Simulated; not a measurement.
Molecular dynamics of C$_{2}$H$_{7}$Ga (part 1 of 4)

- system: C$_{2}$H$_{7}$Ga
- method: RKS LDA/def2-SVP

It belongs to a series of runs on one base structure; here: dynamics from the highest image of the converged band.

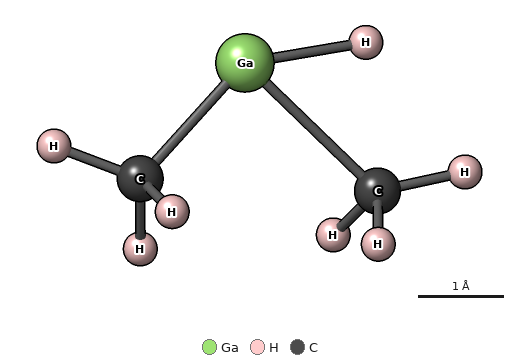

Figure 1. The starting structure (ball-and-stick view, seen at a tilt). Sticks mark near contacts.

The input
```yaml
crystal:
  periodic: [false, false, false]
  atoms:
    - { symbol: Ga, position_ang: [-0.374267, 0.433778, 0.882695] }
    - { symbol: H, position_ang: [0.99159, 0.466305, 1.61763] }
    - { symbol: C, position_ang: [1.674124, -0.057648, 0.067821] }
    - { symbol: H, position_ang: [1.488163, -1.05334, -0.391873] }
    - { symbol: H, position_ang: [1.752784, 0.725031, -0.718973] }
    - { symbol: H, position_ang: [2.614762, -0.087702, 0.654203] }
    - { symbol: C, position_ang: [-1.238583, -0.019191, -0.798188] }
    - { symbol: H, position_ang: [-1.210653, -1.128562, -0.882387] }
    - { symbol: H, position_ang: [-2.292102, 0.317928, -0.839514] }
    - { symbol: H, position_ang: [-0.65742, 0.403301, -1.644915] }
basis:
  gaussian: { orbitals: def2-SVP }
hamiltonian:
  xc: lda
md:
  timestep: 0.5
  n_steps: 200
  ensemble: nve
  temperature: 100.0
  initial_velocities: maxwell_boltzmann
  seed: 10698
```

Hardware: 2 threads of AMD EPYC (Zen 3), 189 GiB of memory available, shared host.

Run as:
```bash
dft run input.yaml --threads 2 --pin off --max-ram 3072MiB --backend cpu --events-out ev --progress --plain --runs-dir out
```

Output
```
Engine: dft, x86_64-unknown-linux-gnu
Functional definition: SPW92
  exchange = slater_x
  correlation = pw_c
1077 factors; their error is unknown
mean field evaluation 1: about -54432.2985 eV, gradient 8.9e1 eV
mean field evaluation 2: about -54361.1717 eV, gradient 1.6e2 eV
mean field evaluation 4: about -54445.8652 eV, gradient 4.0e1 eV
mean field evaluation 8: about -54451.3943 eV, gradient 2.5e-1 eV
mean field evaluation 16: about -54451.3524 eV, gradient 7.3e-4 eV
mean field -54451.35244321 eV, -2001.0502938356 hartree, gradient 3.5e-5 eV, S^2 0.000000; 0 other end points of the search recorded, 0 dependent functions left out
the calculation of the forces begins
reference -54451.35247568 eV, -2001.0502950291 hartree; 25, 25 occupied and 70, 70 virtual orbitals, 1077 factors
md step     0: t =     0.00 fs  T =   100.0 K  F+E_penalty+E_count = -54451.35244321 eV  E_kin = 0.103408 eV  conserved = -54451.24903521 eV  (28 SCF iters)
these checks for a lower state are left out or cut short: starts, cluster_reference, orbital_swaps, neighbouring_geometries, increment
1077 factors; their error is unknown
mean field -54451.34822772 eV, -2001.0501389191 hartree, gradient 1.6e-5 eV, S^2 0.000000; 0 other end points of the search recorded, 0 dependent functions left out
the calculation of the forces begins
reference -54451.34826017 eV, -2001.0501401118 hartree; 25, 25 occupied and 70, 70 virtual orbitals, 1077 factors
md step     1: t =     0.50 fs  T =    96.0 K  F+E_penalty+E_count = -54451.34822772 eV  E_kin = 0.099254 eV  conserved = -54451.24897410 eV  (30 SCF iters)
[... from here on the SCF iterations and repeated set-up lines of each step are left out, up to the last step ...]
md step     2: t =     1.00 fs  T =    84.8 K  F+E_penalty+E_count = -54451.33641035 eV  E_kin = 0.087654 eV  conserved = -54451.24875600 eV  (30 SCF iters)
md step     3: t =     1.50 fs  T =    69.7 K  F+E_penalty+E_count = -54451.32048206 eV  E_kin = 0.072038 eV  conserved = -54451.24844438 eV  (29 SCF iters)
md step     4: t =     2.00 fs  T =    55.3 K  F+E_penalty+E_count = -54451.30535071 eV  E_kin = 0.057203 eV  conserved = -54451.24814762 eV  (30 SCF iters)
md step     5: t =     2.50 fs  T =    46.1 K  F+E_penalty+E_count = -54451.29565419 eV  E_kin = 0.047676 eV  conserved = -54451.24797820 eV  (30 SCF iters)
md step     6: t =     3.00 fs  T =    44.5 K  F+E_penalty+E_count = -54451.29403453 eV  E_kin = 0.046035 eV  conserved = -54451.24799964 eV  (30 SCF iters)
md step     7: t =     3.50 fs  T =    50.3 K  F+E_penalty+E_count = -54451.30016776 eV  E_kin = 0.051973 eV  conserved = -54451.24819433 eV  (30 SCF iters)
md step     8: t =     4.00 fs  T =    60.5 K  F+E_penalty+E_count = -54451.31102412 eV  E_kin = 0.062548 eV  conserved = -54451.24847616 eV  (30 SCF iters)
md step     9: t =     4.50 fs  T =    71.0 K  F+E_penalty+E_count = -54451.32217768 eV  E_kin = 0.073441 eV  conserved = -54451.24873671 eV  (30 SCF iters)
md step    10: t =     5.00 fs  T =    77.9 K  F+E_penalty+E_count = -54451.32948143 eV  E_kin = 0.080589 eV  conserved = -54451.24889223 eV  (30 SCF iters)
md step    11: t =     5.50 fs  T =    78.8 K  F+E_penalty+E_count = -54451.33039593 eV  E_kin = 0.081490 eV  conserved = -54451.24890607 eV  (30 SCF iters)
md step    12: t =     6.00 fs  T =    73.3 K  F+E_penalty+E_count = -54451.32460523 eV  E_kin = 0.075819 eV  conserved = -54451.24878626 eV  (30 SCF iters)
md step    13: t =     6.50 fs  T =    63.2 K  F+E_penalty+E_count = -54451.31392535 eV  E_kin = 0.065353 eV  conserved = -54451.24857214 eV  (30 SCF iters)
md step    14: t =     7.00 fs  T =    51.6 K  F+E_penalty+E_count = -54451.30169545 eV  E_kin = 0.053375 eV  conserved = -54451.24832084 eV  (30 SCF iters)
md step    15: t =     7.50 fs  T =    42.3 K  F+E_penalty+E_count = -54451.29186325 eV  E_kin = 0.043767 eV  conserved = -54451.24809670 eV  (30 SCF iters)
md step    16: t =     8.00 fs  T =    38.7 K  F+E_penalty+E_count = -54451.28795350 eV  E_kin = 0.039994 eV  conserved = -54451.24795938 eV  (30 SCF iters)
md step    17: t =     8.50 fs  T =    42.7 K  F+E_penalty+E_count = -54451.29212595 eV  E_kin = 0.044179 eV  conserved = -54451.24794699 eV  (30 SCF iters)
md step    18: t =     9.00 fs  T =    54.6 K  F+E_penalty+E_count = -54451.30457011 eV  E_kin = 0.056505 eV  conserved = -54451.24806462 eV  (29 SCF iters)
md step    19: t =     9.50 fs  T =    72.7 K  F+E_penalty+E_count = -54451.32343833 eV  E_kin = 0.075160 eV  conserved = -54451.24827784 eV  (30 SCF iters)
md step    20: t =    10.00 fs  T =    93.7 K  F+E_penalty+E_count = -54451.34539595 eV  E_kin = 0.096875 eV  conserved = -54451.24852056 eV  (30 SCF iters)
md step    21: t =    10.50 fs  T =   114.1 K  F+E_penalty+E_count = -54451.36666644 eV  E_kin = 0.117954 eV  conserved = -54451.24871243 eV  (31 SCF iters)
md step    22: t =    11.00 fs  T =   131.0 K  F+E_penalty+E_count = -54451.38429577 eV  E_kin = 0.135514 eV  conserved = -54451.24878146 eV  (31 SCF iters)
md step    23: t =    11.50 fs  T =   143.7 K  F+E_penalty+E_count = -54451.39728298 eV  E_kin = 0.148599 eV  conserved = -54451.24868447 eV  (30 SCF iters)
md step    24: t =    12.00 fs  T =   153.6 K  F+E_penalty+E_count = -54451.40723507 eV  E_kin = 0.158809 eV  conserved = -54451.24842645 eV  (30 SCF iters)
md step    25: t =    12.50 fs  T =   164.6 K  F+E_penalty+E_count = -54451.41826509 eV  E_kin = 0.170198 eV  conserved = -54451.24806665 eV  (30 SCF iters)
md step    26: t =    13.00 fs  T =   182.1 K  F+E_penalty+E_count = -54451.43604719 eV  E_kin = 0.188342 eV  conserved = -54451.24770569 eV  (30 SCF iters)
md step    27: t =    13.50 fs  T =   211.6 K  F+E_penalty+E_count = -54451.46626327 eV  E_kin = 0.218816 eV  conserved = -54451.24744699 eV  (30 SCF iters)
md step    28: t =    14.00 fs  T =   256.9 K  F+E_penalty+E_count = -54451.51303000 eV  E_kin = 0.265678 eV  conserved = -54451.24735248 eV  (30 SCF iters)
md step    29: t =    14.50 fs  T =   319.7 K  F+E_penalty+E_count = -54451.57796905 eV  E_kin = 0.330545 eV  conserved = -54451.24742445 eV  (30 SCF iters)
md step    30: t =    15.00 fs  T =   399.0 K  F+E_penalty+E_count = -54451.66020100 eV  E_kin = 0.412569 eV  conserved = -54451.24763211 eV  (30 SCF iters)
md step    31: t =    15.50 fs  T =   492.1 K  F+E_penalty+E_count = -54451.75688194 eV  E_kin = 0.508910 eV  conserved = -54451.24797174 eV  (30 SCF iters)
md step    32: t =    16.00 fs  T =   594.6 K  F+E_penalty+E_count = -54451.86339650 eV  E_kin = 0.614860 eV  conserved = -54451.24853672 eV  (30 SCF iters)
md step    33: t =    16.50 fs  T =   698.9 K  F+E_penalty+E_count = -54451.97225674 eV  E_kin = 0.722712 eV  conserved = -54451.24954501 eV  (30 SCF iters)
md step    34: t =    17.00 fs  T =   792.1 K  F+E_penalty+E_count = -54452.07034003 eV  E_kin = 0.819056 eV  conserved = -54451.25128416 eV  (28 SCF iters)
md step    35: t =    17.50 fs  T =   852.6 K  F+E_penalty+E_count = -54452.13549265 eV  E_kin = 0.881644 eV  conserved = -54451.25384911 eV  (28 SCF iters)
md step    36: t =    18.00 fs  T =   851.0 K  F+E_penalty+E_count = -54452.13657482 eV  E_kin = 0.880013 eV  conserved = -54451.25656178 eV  (27 SCF iters)
md step    37: t =    18.50 fs  T =   762.0 K  F+E_penalty+E_count = -54452.04529385 eV  E_kin = 0.787984 eV  conserved = -54451.25731025 eV  (28 SCF iters)
md step    38: t =    19.00 fs  T =   593.9 K  F+E_penalty+E_count = -54451.86743446 eV  E_kin = 0.614150 eV  conserved = -54451.25328433 eV  (28 SCF iters)
md step    39: t =    19.50 fs  T =   419.2 K  F+E_penalty+E_count = -54451.67857147 eV  E_kin = 0.433526 eV  conserved = -54451.24504550 eV  (27 SCF iters)
md step    40: t =    20.00 fs  T =   354.8 K  F+E_penalty+E_count = -54451.60673422 eV  E_kin = 0.366920 eV  conserved = -54451.23981468 eV  (28 SCF iters)
md step    41: t =    20.50 fs  T =   468.5 K  F+E_penalty+E_count = -54451.72825660 eV  E_kin = 0.484480 eV  conserved = -54451.24377684 eV  (28 SCF iters)
md step    42: t =    21.00 fs  T =   708.6 K  F+E_penalty+E_count = -54451.98523209 eV  E_kin = 0.732787 eV  conserved = -54451.25244557 eV  (28 SCF iters)
md step    43: t =    21.50 fs  T =   954.9 K  F+E_penalty+E_count = -54452.24522173 eV  E_kin = 0.987394 eV  conserved = -54451.25782791 eV  (27 SCF iters)
md step    44: t =    22.00 fs  T =  1118.1 K  F+E_penalty+E_count = -54452.41433318 eV  E_kin = 1.156251 eV  conserved = -54451.25808199 eV  (27 SCF iters)
md step    45: t =    22.50 fs  T =  1176.9 K  F+E_penalty+E_count = -54452.47268820 eV  E_kin = 1.217005 eV  conserved = -54451.25568336 eV  (28 SCF iters)
md step    46: t =    23.00 fs  T =  1152.5 K  F+E_penalty+E_count = -54452.44474367 eV  E_kin = 1.191803 eV  conserved = -54451.25294057 eV  (28 SCF iters)
md step    47: t =    23.50 fs  T =  1078.0 K  F+E_penalty+E_count = -54452.36556423 eV  E_kin = 1.114784 eV  conserved = -54451.25077987 eV  (29 SCF iters)
md step    48: t =    24.00 fs  T =   982.2 K  F+E_penalty+E_count = -54452.26499355 eV  E_kin = 1.015686 eV  conserved = -54451.24930785 eV  (29 SCF iters)
md step    49: t =    24.50 fs  T =   885.7 K  F+E_penalty+E_count = -54452.16430703 eV  E_kin = 0.915924 eV  conserved = -54451.24838267 eV  (29 SCF iters)
md step    50: t =    25.00 fs  T =   802.1 K  F+E_penalty+E_count = -54452.07730016 eV  E_kin = 0.829444 eV  conserved = -54451.24785582 eV  (30 SCF iters)
md step    51: t =    25.50 fs  T =   739.2 K  F+E_penalty+E_count = -54452.01202666 eV  E_kin = 0.764421 eV  conserved = -54451.24760565 eV  (30 SCF iters)
md step    52: t =    26.00 fs  T =   701.0 K  F+E_penalty+E_count = -54451.97240444 eV  E_kin = 0.724881 eV  conserved = -54451.24752383 eV  (30 SCF iters)
md step    53: t =    26.50 fs  T =   688.8 K  F+E_penalty+E_count = -54451.95974235 eV  E_kin = 0.712224 eV  conserved = -54451.24751877 eV  (30 SCF iters)
md step    54: t =    27.00 fs  T =   702.6 K  F+E_penalty+E_count = -54451.97409692 eV  E_kin = 0.726567 eV  conserved = -54451.24752979 eV  (30 SCF iters)
md step    55: t =    27.50 fs  T =   742.4 K  F+E_penalty+E_count = -54452.01519653 eV  E_kin = 0.767655 eV  conserved = -54451.24754166 eV  (30 SCF iters)
md step    56: t =    28.00 fs  T =   807.6 K  F+E_penalty+E_count = -54452.08271288 eV  E_kin = 0.835127 eV  conserved = -54451.24758619 eV  (29 SCF iters)
md step    57: t =    28.50 fs  T =   897.5 K  F+E_penalty+E_count = -54452.17583895 eV  E_kin = 0.928099 eV  conserved = -54451.24773958 eV  (30 SCF iters)
md step    58: t =    29.00 fs  T =  1009.7 K  F+E_penalty+E_count = -54452.29221063 eV  E_kin = 1.044084 eV  conserved = -54451.24812685 eV  (28 SCF iters)
md step    59: t =    29.50 fs  T =  1138.4 K  F+E_penalty+E_count = -54452.42612991 eV  E_kin = 1.177190 eV  conserved = -54451.24893942 eV  (29 SCF iters)
md step    60: t =    30.00 fs  T =  1272.1 K  F+E_penalty+E_count = -54452.56592337 eV  E_kin = 1.315481 eV  conserved = -54451.25044249 eV  (28 SCF iters)
md step    61: t =    30.50 fs  T =  1390.2 K  F+E_penalty+E_count = -54452.69050351 eV  E_kin = 1.437604 eV  conserved = -54451.25289971 eV  (27 SCF iters)
md step    62: t =    31.00 fs  T =  1460.6 K  F+E_penalty+E_count = -54452.76662078 eV  E_kin = 1.510388 eV  conserved = -54451.25623280 eV  (28 SCF iters)
md step    63: t =    31.50 fs  T =  1443.8 K  F+E_penalty+E_count = -54452.75220520 eV  E_kin = 1.492954 eV  conserved = -54451.25925126 eV  (27 SCF iters)
md step    64: t =    32.00 fs  T =  1313.1 K  F+E_penalty+E_count = -54452.61670092 eV  E_kin = 1.357803 eV  conserved = -54451.25889795 eV  (27 SCF iters)
md step    65: t =    32.50 fs  T =  1096.2 K  F+E_penalty+E_count = -54452.38552274 eV  E_kin = 1.133518 eV  conserved = -54451.25200513 eV  (27 SCF iters)
md step    66: t =    33.00 fs  T =   904.3 K  F+E_penalty+E_count = -54452.17682923 eV  E_kin = 0.935141 eV  conserved = -54451.24168854 eV  (27 SCF iters)
md step    67: t =    33.50 fs  T =   876.5 K  F+E_penalty+E_count = -54452.14521923 eV  E_kin = 0.906345 eV  conserved = -54451.23887433 eV  (27 SCF iters)
md step    68: t =    34.00 fs  T =  1047.5 K  F+E_penalty+E_count = -54452.33060583 eV  E_kin = 1.083151 eV  conserved = -54451.24745458 eV  (27 SCF iters)
md step    69: t =    34.50 fs  T =  1305.8 K  F+E_penalty+E_count = -54452.60784291 eV  E_kin = 1.350301 eV  conserved = -54451.25754160 eV  (27 SCF iters)
md step    70: t =    35.00 fs  T =  1506.4 K  F+E_penalty+E_count = -54452.81882130 eV  E_kin = 1.557740 eV  conserved = -54451.26108141 eV  (27 SCF iters)
md step    71: t =    35.50 fs  T =  1579.2 K  F+E_penalty+E_count = -54452.89205065 eV  E_kin = 1.633008 eV  conserved = -54451.25904309 eV  (27 SCF iters)
md step    72: t =    36.00 fs  T =  1533.6 K  F+E_penalty+E_count = -54452.84107862 eV  E_kin = 1.585852 eV  conserved = -54451.25522650 eV  (28 SCF iters)
md step    73: t =    36.50 fs  T =  1413.2 K  F+E_penalty+E_count = -54452.71327230 eV  E_kin = 1.461393 eV  conserved = -54451.25187964 eV  (28 SCF iters)
md step    74: t =    37.00 fs  T =  1262.0 K  F+E_penalty+E_count = -54452.55463420 eV  E_kin = 1.305046 eV  conserved = -54451.24958845 eV  (29 SCF iters)
md step    75: t =    37.50 fs  T =  1112.2 K  F+E_penalty+E_count = -54452.39831292 eV  E_kin = 1.150113 eV  conserved = -54451.24820014 eV  (30 SCF iters)
md step    76: t =    38.00 fs  T =   984.2 K  F+E_penalty+E_count = -54452.26511167 eV  E_kin = 1.017703 eV  conserved = -54451.24740903 eV  (30 SCF iters)
md step    77: t =    38.50 fs  T =   889.9 K  F+E_penalty+E_count = -54452.16722195 eV  E_kin = 0.920253 eV  conserved = -54451.24696888 eV  (29 SCF iters)
md step    78: t =    39.00 fs  T =   836.3 K  F+E_penalty+E_count = -54452.11156715 eV  E_kin = 0.864833 eV  conserved = -54451.24673455 eV  (28 SCF iters)
md step    79: t =    39.50 fs  T =   827.0 K  F+E_penalty+E_count = -54452.10186060 eV  E_kin = 0.855215 eV  conserved = -54451.24664590 eV  (30 SCF iters)
md step    80: t =    40.00 fs  T =   863.3 K  F+E_penalty+E_count = -54452.13947302 eV  E_kin = 0.892768 eV  conserved = -54451.24670459 eV  (30 SCF iters)
md step    81: t =    40.50 fs  T =   944.3 K  F+E_penalty+E_count = -54452.22339941 eV  E_kin = 0.976436 eV  conserved = -54451.24696365 eV  (29 SCF iters)
md step    82: t =    41.00 fs  T =  1065.6 K  F+E_penalty+E_count = -54452.34947330 eV  E_kin = 1.101937 eV  conserved = -54451.24753619 eV  (30 SCF iters)
md step    83: t =    41.50 fs  T =  1218.6 K  F+E_penalty+E_count = -54452.50872931 eV  E_kin = 1.260112 eV  conserved = -54451.24861746 eV  (30 SCF iters)
md step    84: t =    42.00 fs  T =  1386.9 K  F+E_penalty+E_count = -54452.68468152 eV  E_kin = 1.434191 eV  conserved = -54451.25049026 eV  (27 SCF iters)
md step    85: t =    42.50 fs  T =  1543.6 K  F+E_penalty+E_count = -54452.84963673 eV  E_kin = 1.596201 eV  conserved = -54451.25343580 eV  (28 SCF iters)
md step    86: t =    43.00 fs  T =  1648.3 K  F+E_penalty+E_count = -54452.96179262 eV  E_kin = 1.704439 eV  conserved = -54451.25735402 eV  (28 SCF iters)
md step    87: t =    43.50 fs  T =  1652.0 K  F+E_penalty+E_count = -54452.96918940 eV  E_kin = 1.708291 eV  conserved = -54451.26089813 eV  (27 SCF iters)
md step    88: t =    44.00 fs  T =  1520.3 K  F+E_penalty+E_count = -54452.83277457 eV  E_kin = 1.572150 eV  conserved = -54451.26062434 eV  (27 SCF iters)
md step    89: t =    44.50 fs  T =  1280.0 K  F+E_penalty+E_count = -54452.57661841 eV  E_kin = 1.323621 eV  conserved = -54451.25299785 eV  (27 SCF iters)
md step    90: t =    45.00 fs  T =  1051.8 K  F+E_penalty+E_count = -54452.32926104 eV  E_kin = 1.087687 eV  conserved = -54451.24157378 eV  (27 SCF iters)
md step    91: t =    45.50 fs  T =   988.6 K  F+E_penalty+E_count = -54452.26072588 eV  E_kin = 1.022339 eV  conserved = -54451.23838705 eV  (27 SCF iters)
md step    92: t =    46.00 fs  T =  1131.2 K  F+E_penalty+E_count = -54452.41694199 eV  E_kin = 1.169710 eV  conserved = -54451.24723239 eV  (27 SCF iters)
md step    93: t =    46.50 fs  T =  1366.0 K  F+E_penalty+E_count = -54452.66983919 eV  E_kin = 1.412576 eV  conserved = -54451.25726286 eV  (27 SCF iters)
md step    94: t =    47.00 fs  T =  1548.1 K  F+E_penalty+E_count = -54452.86127124 eV  E_kin = 1.600817 eV  conserved = -54451.26045435 eV  (27 SCF iters)
md step    95: t =    47.50 fs  T =  1610.4 K  F+E_penalty+E_count = -54452.92352807 eV  E_kin = 1.665263 eV  conserved = -54451.25826504 eV  (27 SCF iters)
md step    96: t =    48.00 fs  T =  1563.9 K  F+E_penalty+E_count = -54452.87178995 eV  E_kin = 1.617190 eV  conserved = -54451.25460008 eV  (27 SCF iters)
md step    97: t =    48.50 fs  T =  1450.1 K  F+E_penalty+E_count = -54452.75110451 eV  E_kin = 1.499566 eV  conserved = -54451.25153830 eV  (28 SCF iters)
md step    98: t =    49.00 fs  T =  1309.2 K  F+E_penalty+E_count = -54452.60329904 eV  E_kin = 1.353804 eV  conserved = -54451.24949534 eV  (28 SCF iters)
md step    99: t =    49.50 fs  T =  1169.8 K  F+E_penalty+E_count = -54452.45789657 eV  E_kin = 1.209656 eV  conserved = -54451.24824050 eV  (29 SCF iters)
md step   100: t =    50.00 fs  T =  1050.5 K  F+E_penalty+E_count = -54452.33379337 eV  E_kin = 1.086321 eV  conserved = -54451.24747195 eV  (29 SCF iters)
md step   101: t =    50.50 fs  T =   963.1 K  F+E_penalty+E_count = -54452.24296133 eV  E_kin = 0.995972 eV  conserved = -54451.24698953 eV  (29 SCF iters)
md step   102: t =    51.00 fs  T =   915.2 K  F+E_penalty+E_count = -54452.19310503 eV  E_kin = 0.946404 eV  conserved = -54451.24670080 eV  (30 SCF iters)
md step   103: t =    51.50 fs  T =   911.3 K  F+E_penalty+E_count = -54452.18890332 eV  E_kin = 0.942317 eV  conserved = -54451.24658608 eV  (30 SCF iters)
md step   104: t =    52.00 fs  T =   953.1 K  F+E_penalty+E_count = -54452.23222981 eV  E_kin = 0.985557 eV  conserved = -54451.24667327 eV  (30 SCF iters)
md step   105: t =    52.50 fs  T =  1039.2 K  F+E_penalty+E_count = -54452.32169456 eV  E_kin = 1.074660 eV  conserved = -54451.24703461 eV  (30 SCF iters)
md step   106: t =    53.00 fs  T =  1164.1 K  F+E_penalty+E_count = -54452.45156644 eV  E_kin = 1.203763 eV  conserved = -54451.24780312 eV  (30 SCF iters)
md step   107: t =    53.50 fs  T =  1315.9 K  F+E_penalty+E_count = -54452.60989887 eV  E_kin = 1.360709 eV  conserved = -54451.24918938 eV  (28 SCF iters)
md step   108: t =    54.00 fs  T =  1474.0 K  F+E_penalty+E_count = -54452.77571696 eV  E_kin = 1.524251 eV  conserved = -54451.25146574 eV  (27 SCF iters)
md step   109: t =    54.50 fs  T =  1606.2 K  F+E_penalty+E_count = -54452.91577796 eV  E_kin = 1.660970 eV  conserved = -54451.25480795 eV  (27 SCF iters)
```

Run time: the LDA/def2-SVP dynamics run behind this (10 atoms in its input) took 7.8 min of wall time on 2 threads of AMD EPYC (Zen 3). The machine was shared with other jobs. The program was a development build.
